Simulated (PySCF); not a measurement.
**NMR shielding calculation of C₁₁H₁₈O₁₀**

- system: C₁₁H₁₈O₁₀, SMILES COCCOC(=O)OCCOC(=O)OCCOC(=O)OC
- method: GIAO KT3/6-31G* NMR shielding, non-relativistic, gas phase (PySCF 2.14.0)

The geometry comes from this level: GFN2-xTB. Figures and captions count atoms from 1; the log counts them from 0 in places.

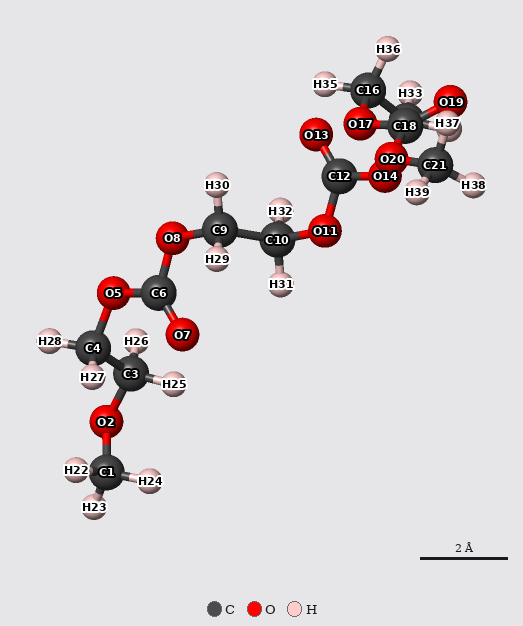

**Figure 1.** The structure as given in the input (ball-and-stick view, seen at a tilt; atoms are numbered from 1 in the order of the input).

**Input file**
```
{"job": {"xc": "KT3", "basis": "6-31G*", "kind": "nmr", "pop": false}, "charge": 0, "multiplicity": 1}
C     -7.139790    -2.216966     0.471030
O     -7.137433    -0.860706     0.086346
C     -5.870441    -0.262580     0.055234
C     -5.294526     0.010608     1.456606
O     -4.157729     0.867901     1.382697
C     -3.013282     0.293725     1.023673
O     -2.856138    -0.869363     0.780561
O     -2.060602     1.229505     0.991164
C     -0.757198     0.791389     0.631584
C     -0.647136     0.567826    -0.882948
O      0.656917     0.136671    -1.247034
C      1.599558     1.078841    -1.307194
O      1.438249     2.245118    -1.082237
O      2.743501     0.509601    -1.680290
C      3.868424     1.374479    -1.798361
C      4.427282     1.790910    -0.435744
O      4.796639     0.672623     0.361021
C      5.921882     0.045001     0.005929
O      6.638031     0.359655    -0.902531
O      6.122354    -0.974388     0.834343
C      7.293381    -1.744041     0.586623
H     -6.920270    -2.340607     1.536295
H     -8.143117    -2.586463     0.268390
H     -6.413251    -2.793457    -0.112008
H     -5.158940    -0.881274    -0.510949
H     -6.006169     0.692640    -0.459200
H     -5.008236    -0.926633     1.943870
H     -6.026786     0.546194     2.062900
H     -0.514229    -0.139508     1.154984
H     -0.087123     1.594161     0.943604
H     -1.314177    -0.238688    -1.192219
H     -0.896540     1.497248    -1.406322
H      3.588104     2.277614    -2.349821
H      4.611733     0.801635    -2.354317
H      3.666995     2.316909     0.143062
H      5.296963     2.435219    -0.602014
H      8.184300    -1.117060     0.656242
H      7.252713    -2.191183    -0.408327
H      7.307502    -2.515291     1.351799
```

The first line tells a small driver script what to run in PySCF; the rest is the geometry in Å.

Run as:
```bash
OMP_NUM_THREADS=1 python <driver script> task.json out
```

**Output**
```
coarse grid: 33968 points
cycle   1  E = -1198.6270554391  dE =  3.712e+00  |g| = 1.964e+00  |ddm| = 6.160e+00
cycle   2  E = -1196.5808398803  dE =  2.046e+00  |g| = 3.730e+00  |ddm| = 4.546e+00
cycle   3  E = -1199.2178299727  dE = -2.637e+00  |g| = 8.135e-01  |ddm| = 3.500e+00
cycle   4  E = -1199.3475869144  dE = -1.298e-01  |g| = 2.423e-01  |ddm| = 8.526e-01
cycle   5  E = -1199.3578991230  dE = -1.031e-02  |g| = 6.635e-02  |ddm| = 2.052e-01
cycle   6  E = -1199.3588535817  dE = -9.545e-04  |g| = 2.222e-02  |ddm| = 7.504e-02
cycle   7  E = -1199.3589328063  dE = -7.922e-05  |g| = 9.524e-03  |ddm| = 2.227e-02
cycle   8  E = -1199.3589491715  dE = -1.637e-05  |g| = 3.402e-03  |ddm| = 9.324e-03
cycle   9  E = -1199.3589513380  dE = -2.167e-06  |g| = 1.022e-03  |ddm| = 3.240e-03
final grid: 332064 points
cycle  10  E = -1199.0077978641  dE = -3.135e-04  |g| = 3.859e-02  |ddm| = 9.778e-02
cycle  11  E = -1199.0072626327  dE =  5.352e-04  |g| = 6.605e-02  |ddm| = 7.599e-02
cycle  12  E = -1199.0080645925  dE = -8.020e-04  |g| = 4.982e-03  |ddm| = 4.915e-02
cycle  13  E = -1199.0080693820  dE = -4.790e-06  |g| = 1.921e-03  |ddm| = 5.583e-03
cycle  14  E = -1199.0080700782  dE = -6.962e-07  |g| = 4.367e-04  |ddm| = 1.691e-03
cycle  15  E = -1199.0080701168  dE = -3.860e-08  |g| = 1.381e-04  |ddm| = 4.913e-04
cycle  16  E = -1199.0080701204  dE = -3.637e-09  |g| = 3.412e-05  |ddm| = 1.461e-04
cycle  17  E = -1199.0080701206  dE = -1.737e-10  |g| = 1.835e-05  |ddm| = 3.974e-05
```

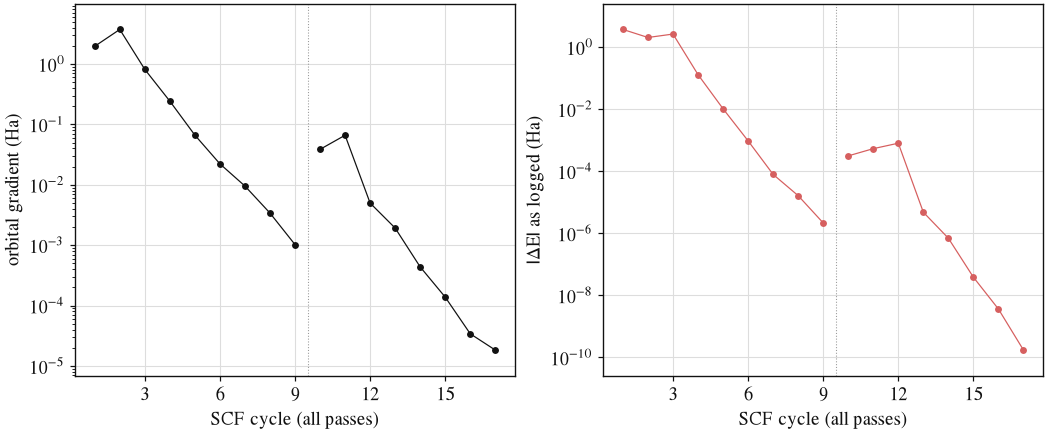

**Figure 2.** Convergence of the self-consistent field: orbital gradient and size of the energy change against the SCF cycle. The dotted line marks the change from a coarse to the final integration grid. The first 9 cycles use a coarse grid, the final grid takes over at cycle 10, and the field converges after 17 cycles in all.

```
converged SCF energy = -1199.0080701206

GIAO shielding tensors (ppm)
atom      isotropic    diamagn.    paramagn.     s11        s22        s33       span
  0 C      136.301     243.776    -107.475    104.365    117.647    186.891     82.525
  1 O      307.340     370.057     -62.717    288.424    298.263    335.332     46.908
  2 C      126.889     256.186    -129.297     97.745    108.365    174.557     76.812
  3 C      129.575     237.693    -108.118     97.917    120.941    169.867     71.950
  4 O      193.233     395.446    -202.213     81.164    226.975    271.561    190.397
  5 C       55.730     255.042    -199.312    -13.080     71.802    108.468    121.548
  6 O       82.413     405.321    -322.908    -44.432    -26.249    317.920    362.352
  7 O      192.600     400.715    -208.116     83.871    226.146    267.782    183.911
  8 C      131.565     257.581    -126.016     99.489    120.987    174.220     74.731
  9 C      131.750     252.361    -120.611     99.280    121.699    174.271     74.991
 10 O      192.452     404.713    -212.261     83.556    225.614    268.186    184.630
 11 C       55.432     254.577    -199.145    -13.505     72.086    107.715    121.220
 12 O       79.235     403.645    -324.410    -46.923    -33.190    317.818    364.741
 13 O      192.630     402.065    -209.435     80.371    228.533    268.985    188.614
 14 C      128.207     240.856    -112.649    100.630    120.377    163.614     62.983
 15 C      128.777     247.009    -118.232    101.995    120.932    163.405     61.410
 16 O      194.699     409.495    -214.796     81.061    228.530    274.507    193.446
 17 C       55.347     247.183    -191.836    -13.981     73.069    106.953    120.934
 18 O       74.480     397.024    -322.545    -48.662    -45.895    317.995    366.657
 19 O      201.732     400.229    -198.498     82.776    231.878    290.542    207.765
 20 C      139.895     232.446     -92.551    113.791    120.961    184.932     71.141
 21 H       28.924      26.443       2.480     24.937     27.472     34.362      9.425
 22 H       28.898      25.224       3.674     25.195     26.758     34.741      9.546
 23 H       29.308      28.280       1.028     26.693     27.175     34.056      7.362
 24 H       28.546      32.658      -4.112     23.724     29.032     32.882      9.158
 25 H       28.775      30.606      -1.831     24.242     29.918     32.165      7.923
 26 H       27.531      29.736      -2.205     23.537     27.764     31.291      7.754
 27 H       28.751      28.232       0.519     24.270     29.535     32.448      8.178
 28 H       28.046      37.875      -9.828     23.783     28.946     31.411      7.628
 29 H       28.196      36.799      -8.603     22.885     28.970     32.733      9.848
 30 H       28.172      36.221      -8.049     22.666     28.935     32.914     10.249
 31 H       28.094      35.039      -6.945     23.834     29.052     31.396      7.562
 32 H       28.176      28.682      -0.506     23.781     28.519     32.228      8.447
 33 H       27.908      32.498      -4.590     23.074     28.613     32.036      8.962
 34 H       27.978      31.407      -3.429     23.600     28.600     31.735      8.135
 35 H       28.163      28.924      -0.761     23.920     28.534     32.034      8.114
 36 H       28.629      20.180       8.449     24.875     26.556     34.455      9.581
 37 H       28.615      25.170       3.445     24.889     26.848     34.109      9.220
 38 H       28.971      25.935       3.036     25.383     27.328     34.202      8.818
```

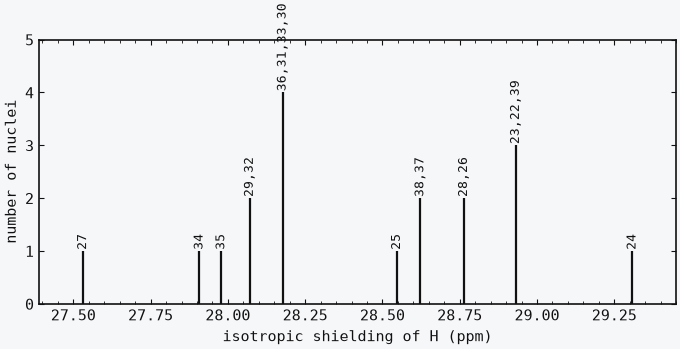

**Figure 3.** Isotropic shieldings of the hydrogen nuclei in this fixed geometry, labelled by atom number; shielding grows to the right, so chemical shift grows to the left. The least shielded is H27 (27.5 ppm), the most shielded H24 (29.3 ppm).

**Summary**

| quantity | value |
| --- | --- |
| outcome | converged |
| total energy | −1199.008070 hartree |
| HOMO | −5.87 eV |
| LUMO | 0.05 eV |
| dipole moment | 1.48 D |
| isotropic shielding, C | 55.3 to 139.9 ppm |
| isotropic shielding, O | 74.5 to 307.3 ppm |
| isotropic shielding, H | 27.5 to 29.3 ppm |
| hardware | 1 CPU thread, shared host |
| wall time | 3.6 min |
| peak memory | 1.7 GiB |

Hardware: one thread of Arm Neoverse V1. The machine was shared with other jobs.
